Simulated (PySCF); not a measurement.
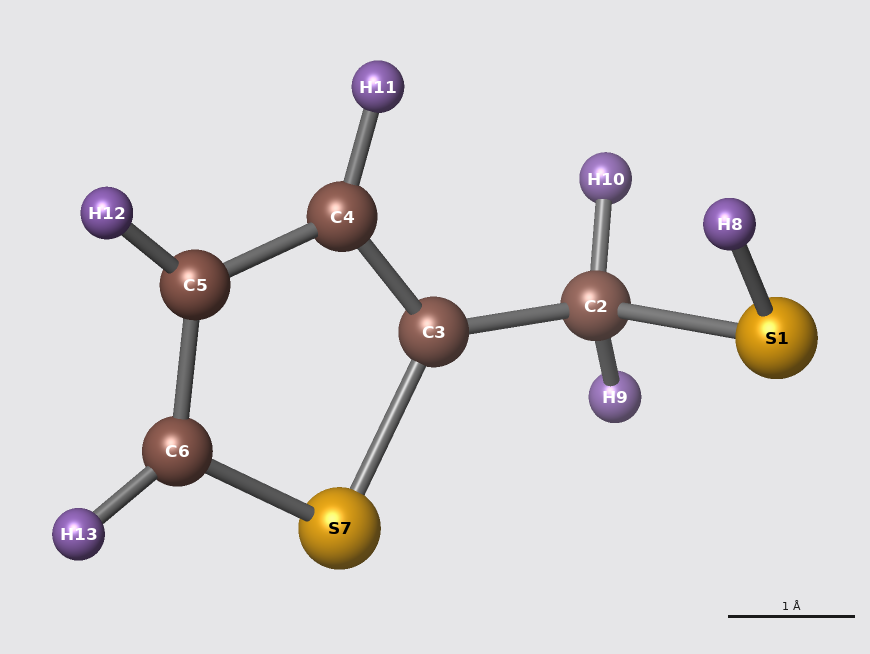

Orthographic view with a scale bar. Geometry: an end point of a reaction path computed with GFN2-xTB.

Write Cartesian coordinates in Å in the frame of the picture: x to the right, y up, z towards the viewer, origin at the mean of the atomic positions.

```xyz
13
C5H6S2
S    2.89  -0.19   0.02
C    1.45   0.07  -1.11
C    0.16  -0.14  -0.42
C   -0.57   0.78   0.27
C   -1.74   0.24   0.85
C   -1.88  -1.09   0.58
S   -0.59  -1.70  -0.37
H    2.52   0.72   0.92
H    1.60  -0.65  -1.91
H    1.53   1.08  -1.51
H   -0.28   1.81   0.37
H   -2.44   0.81   1.43
H   -2.66  -1.75   0.89
```

Run time: the PBE0/pcSseg-1 NMR shielding run behind this (13 atoms in its input) took 22 s on one thread of Intel Xeon Platinum 8488C, with a peak memory of 0.85 GiB. The host was shared with other jobs.
